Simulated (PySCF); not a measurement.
**NMR shielding calculation, with input and output: C₁₀H₂₆N₂Si**

C₁₀H₂₆N₂Si (SiMe2(NEt2)2), computed with GIAO PBE0/pcSseg-1 NMR shielding, non-relativistic, gas phase (PySCF 2.14.0).

The geometry comes from this level: PBE0-D3(BJ)/def2-SVP. It belongs to a series of runs on one base structure; here: two ligands: Cl to NEt2. Figures and captions count atoms from 1; the log counts them from 0 in places.

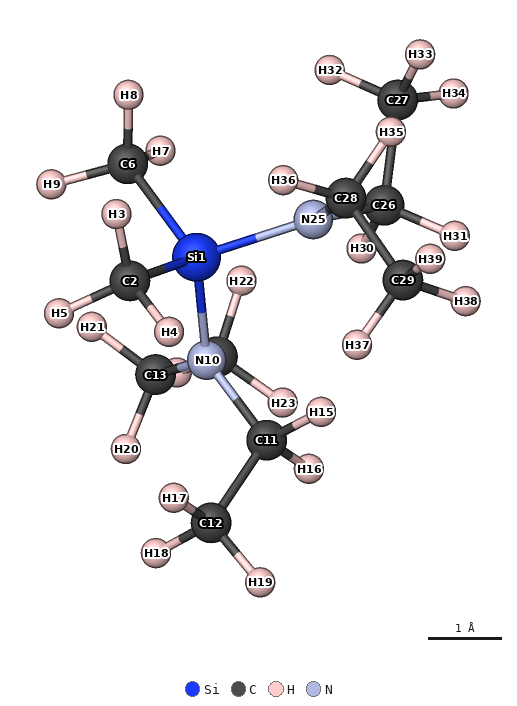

The structure as given in the input (ball-and-stick view, seen at a tilt; atoms are numbered from 1 in the order of the input). Bond lengths as drawn: C–C 1.52 Å, C–H 1.10 to 1.11 Å, C–N 1.45 Å, C–Si 1.88 Å and N–Si 1.74 to 1.75 Å.

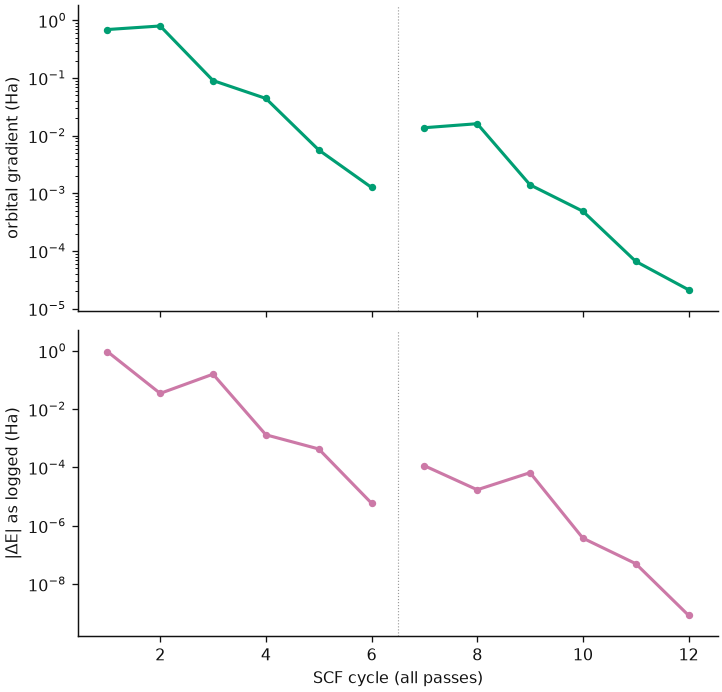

Convergence of the self-consistent field: orbital gradient and size of the energy change against the SCF cycle. The dotted line marks the change from a coarse to the final integration grid. The first 6 cycles use a coarse grid, the final grid takes over at cycle 7, and the field converges after 12 cycles in all.

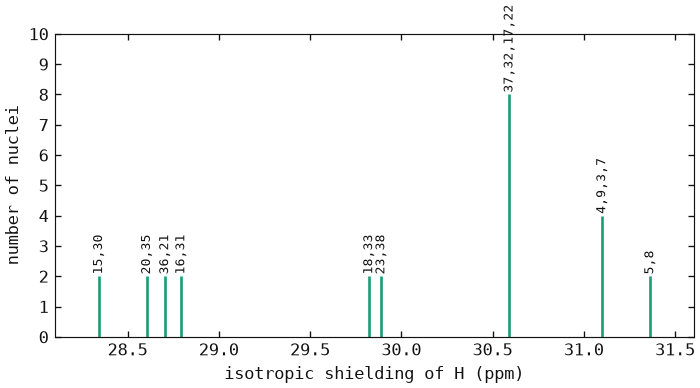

Isotropic shieldings of the hydrogen nuclei in this fixed geometry, labelled by atom number; shielding grows to the right, so chemical shift grows to the left. The least shielded is H15 (28.3 ppm), the most shielded H8 (31.4 ppm).

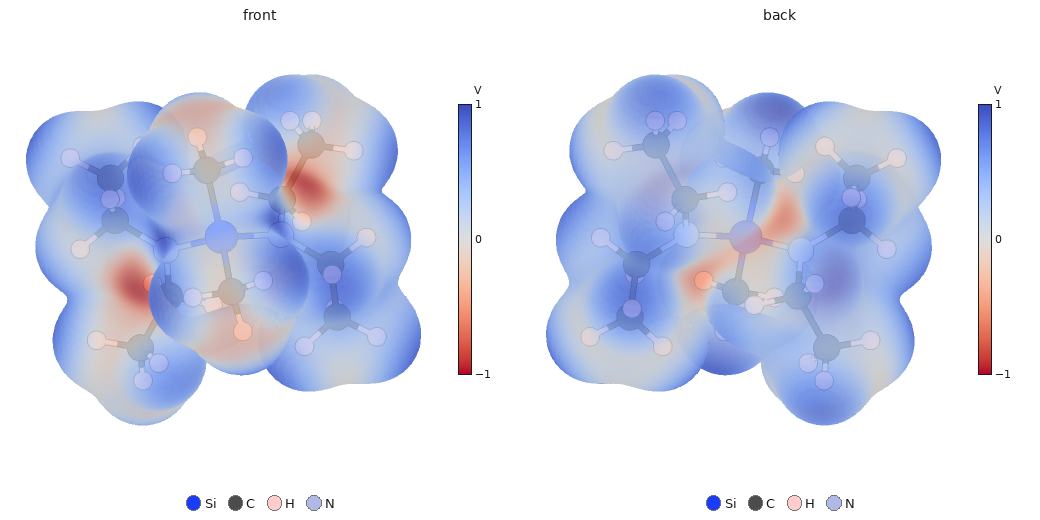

The electrostatic potential painted on the density surface at 0.004 e/bohr³, seen face on and from behind; the colour scale runs from red (negative) to blue (positive). A positive charge is drawn to the negative regions and a negative charge to the positive ones.

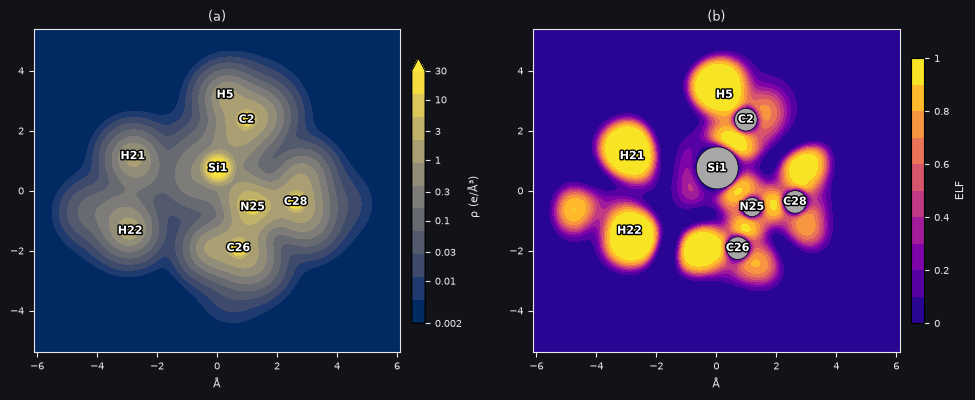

(a) electron density; (b) ELF on the plane of atoms C26, N25 and C28. Grey discs, where drawn, cover atomic cores.

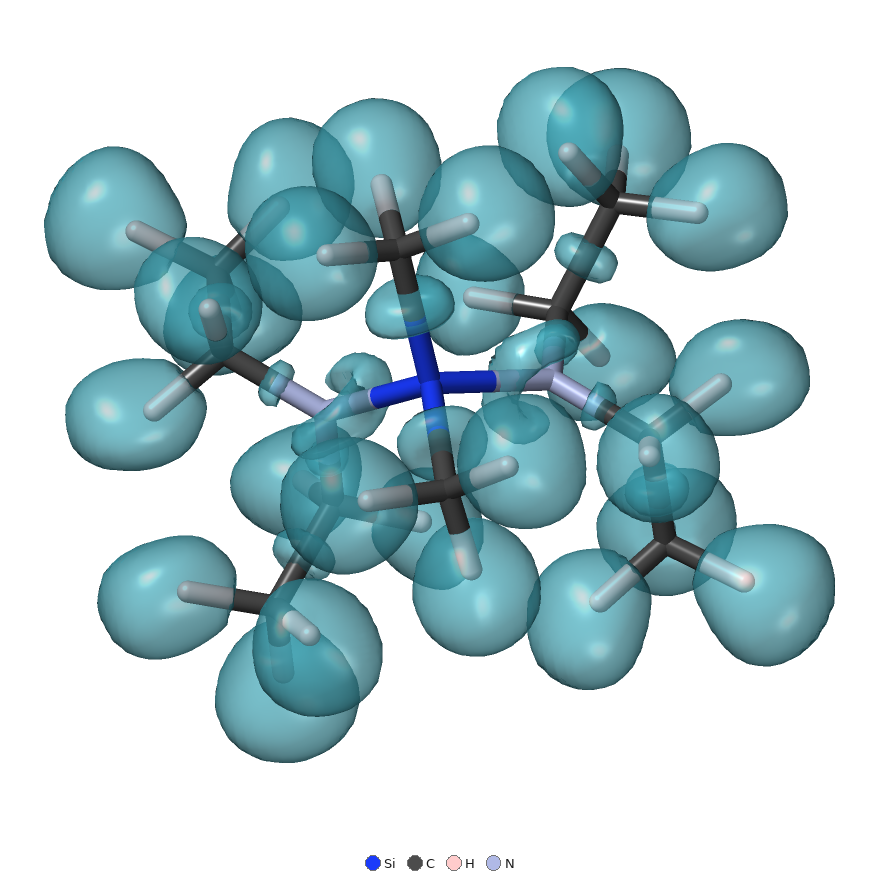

Isosurface of the electron localisation function at 0.85 (cyan), seen face on. Core shells and regions of very low density are left out.

The input and output of the run follow.

### Input file
```
{"job": {"kind": "nmr", "xc": "PBE0", "basis": "pcSseg-1"}, "charge": 0, "multiplicity": 1}
Si     0.828962    -0.003209     0.597460
C      0.825977    -0.094527     2.476034
H      1.445817    -0.921431     2.858252
H     -0.189900    -0.213982     2.884560
H      1.239535     0.844449     2.876535
C      2.610189     0.090365     0.001485
H      2.675372     0.218421    -1.090238
H      3.123420    -0.849704     0.258506
H      3.168625     0.913559     0.474927
N      0.002527     1.406709    -0.016899
C     -1.432383     1.522416     0.146987
C     -1.864211     2.387725     1.325483
C      0.654934     2.533437    -0.649090
C      0.555738     2.531061    -2.169988
H     -1.847705     0.507439     0.267063
H     -1.886465     1.916408    -0.782329
H     -1.501452     1.966004     2.275418
H     -1.466780     3.411618     1.243007
H     -2.961966     2.462415     1.380258
H      0.233480     3.478711    -0.257297
H      1.717027     2.554038    -0.359239
H      1.065748     1.651329    -2.593054
H     -0.493426     2.499481    -2.503301
H      1.016050     3.433716    -2.602545
N     -0.009455    -1.413519     0.003929
C     -0.275075    -1.538398    -1.415122
C      0.707068    -2.434450    -2.160686
C     -0.446473    -2.521207     0.826731
C     -1.924450    -2.471061     1.196227
H     -0.257003    -0.527649    -1.857692
H     -1.305708    -1.909599    -1.574625
H      1.730256    -2.034186    -2.092281
H      0.719764    -3.454504    -1.745546
H      0.440883    -2.512437    -3.226846
H     -0.231789    -3.475983     0.310820
H      0.153842    -2.555104     1.749540
H     -2.143760    -1.584691     1.812103
H     -2.559546    -2.417162     0.298033
H     -2.225409    -3.365319     1.765311
```

The first line tells a small driver script what to run in PySCF; the rest is the geometry in Å.

Run as:
```bash
OMP_NUM_THREADS=2 python <driver script> task.json out
```

### What the program printed
```
coarse grid: 30728 points
cycle   1  E = -794.7642006206  dE =  9.488e-01  |g| = 6.945e-01  |ddm| = 5.339e+00
cycle   2  E = -794.7294192956  dE =  3.478e-02  |g| = 8.003e-01  |ddm| = 1.468e+00
cycle   3  E = -794.8883291831  dE = -1.589e-01  |g| = 9.059e-02  |ddm| = 8.967e-01
cycle   4  E = -794.8896522795  dE = -1.323e-03  |g| = 4.431e-02  |ddm| = 1.296e-01
cycle   5  E = -794.8900846274  dE = -4.323e-04  |g| = 5.672e-03  |ddm| = 4.680e-02
cycle   6  E = -794.8900905806  dE = -5.953e-06  |g| = 1.267e-03  |ddm| = 5.986e-03
final grid: 285664 points
cycle   7  E = -794.9674247588  dE = -1.149e-04  |g| = 1.377e-02  |ddm| = 5.490e-02
cycle   8  E = -794.9674075645  dE =  1.719e-05  |g| = 1.616e-02  |ddm| = 2.900e-02
cycle   9  E = -794.9674739517  dE = -6.639e-05  |g| = 1.406e-03  |ddm| = 1.653e-02
cycle  10  E = -794.9674743280  dE = -3.763e-07  |g| = 4.902e-04  |ddm| = 1.872e-03
cycle  11  E = -794.9674743782  dE = -5.023e-08  |g| = 6.628e-05  |ddm| = 4.668e-04
cycle  12  E = -794.9674743791  dE = -8.463e-10  |g| = 2.130e-05  |ddm| = 9.787e-05
converged SCF energy = -794.9674743791

GIAO shielding tensors (ppm)
atom      isotropic    diamagn.    paramagn.     s11        s22        s33       span
  0 Si     352.950     888.611    -535.661    329.934    354.932    373.984     44.050
  1 C      184.128     260.340     -76.212    179.849    184.293    188.243      8.394
  2 H       31.096      33.476      -2.380     26.937     28.602     37.747     10.810
  3 H       31.095      35.822      -4.728     27.808     29.451     36.025      8.217
  4 H       31.359      33.544      -2.185     27.462     29.043     37.574     10.112
  5 C      184.235     260.318     -76.083    179.762    184.534    188.409      8.647
  6 H       31.107      35.849      -4.742     27.864     29.432     36.027      8.162
  7 H       31.364      33.539      -2.175     27.450     29.033     37.609     10.158
  8 H       31.095      33.513      -2.417     26.920     28.656     37.711     10.791
  9 N      210.927     337.626    -126.698    196.813    199.178    236.791     39.979
 10 C      146.481     248.549    -102.068    123.356    143.783    172.305     48.949
 11 C      168.836     248.407     -79.571    146.459    174.514    185.536     39.078
 12 C      144.639     244.268     -99.629    123.064    139.108    171.746     48.682
 13 C      168.372     249.245     -80.873    145.541    175.041    184.534     38.993
 14 H       28.339      37.705      -9.366     21.951     29.963     33.102     11.152
 15 H       28.789      35.093      -6.304     23.407     29.091     33.869     10.462
 16 H       30.582      32.571      -1.990     25.424     31.197     35.123      9.699
 17 H       29.819      30.876      -1.057     24.828     29.189     35.440     10.613
 18 H       30.606      29.137       1.469     26.196     27.019     38.602     12.406
 19 H       28.597      32.138      -3.541     22.244     29.104     34.443     12.199
 20 H       28.711      33.659      -4.948     23.381     29.719     33.034      9.653
 21 H       30.586      33.148      -2.562     26.018     30.870     34.870      8.852
 22 H       29.878      32.115      -2.237     25.534     29.392     34.707      9.173
 23 H       30.611      28.073       2.538     25.865     27.091     38.878     13.013
 24 N      211.148     337.622    -126.473    196.946    199.269    237.230     40.284
 25 C      146.311     248.525    -102.214    123.370    143.380    172.183     48.814
 26 C      168.774     248.310     -79.536    146.411    174.349    185.562     39.151
 27 C      144.526     244.285     -99.760    123.015    138.800    171.762     48.747
 28 C      168.156     249.405     -81.249    145.621    174.595    184.252     38.632
 29 H       28.344      37.637      -9.293     21.932     30.081     33.018     11.087
 30 H       28.795      35.046      -6.251     23.414     29.100     33.870     10.456
 31 H       30.576      32.472      -1.897     25.391     31.206     35.130      9.739
 32 H       29.824      30.813      -0.989     24.832     29.200     35.440     10.607
 33 H       30.600      29.065       1.535     26.165     27.027     38.607     12.442
 34 H       28.611      32.154      -3.543     22.224     29.159     34.450     12.226
 35 H       28.695      33.588      -4.892     23.430     29.580     33.075      9.645
 36 H       30.564      33.266      -2.702     26.017     30.874     34.801      8.783
 37 H       29.898      32.207      -2.309     25.676     29.346     34.673      8.997
 38 H       30.600      28.132       2.467     25.827     27.090     38.882     13.055
```

### Results in brief

- outcome: converged
- total energy: −794.967474 hartree
- HOMO: −5.85 eV
- LUMO: 1.04 eV
- dipole moment: 0.18 D
- isotropic shielding, Si: 352.9 ppm
- isotropic shielding, C: 144.5 to 184.2 ppm
- isotropic shielding, H: 28.3 to 31.4 ppm
- isotropic shielding, N: 210.9 to 211.1 ppm
- hardware: 2 CPU threads, shared host
- wall time: 97 s (CPU time 3.5 min)
- peak memory: 2.8 GiB

Hardware used: 2 threads of AMD EPYC 9R45. The machine was shared with other jobs.
